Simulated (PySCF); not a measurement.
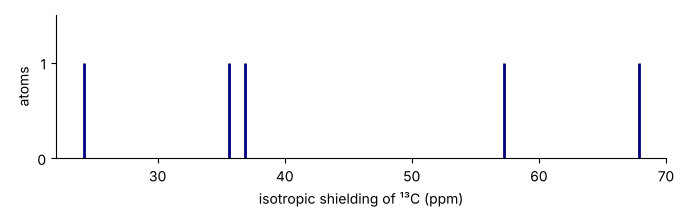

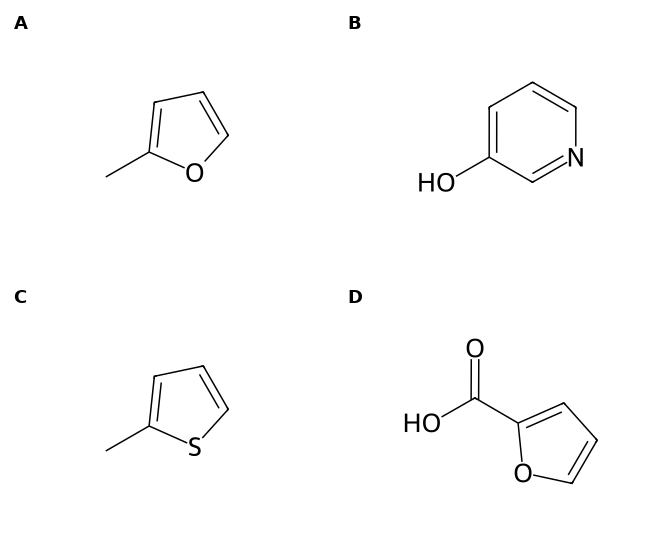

The sticks are computed shieldings of one of the molecules, for one fixed geometry (GFN2-xTB) with near-equal lines merged to their mean. Low shielding means a high chemical shift. Method: GIAO PBE0/pcSseg-1 NMR shielding, non-relativistic, gas phase (PySCF 2.14.0).

> Which molecule gives this pattern?

D, `O=C(O)c1ccco1`. Its 5 C atoms give lines at 24.2, 35.6, 36.9, 57.3, 67.8 ppm.

Timing: 4 timed runs behind this (PBE0/pcSseg-1 NMR shielding; inputs of 12 atoms) took 8.9 to 14 s of wall time each, on one thread of Intel Xeon at 2.3 GHz (where recorded). Some hosts were shared with other jobs, which can slow a run.
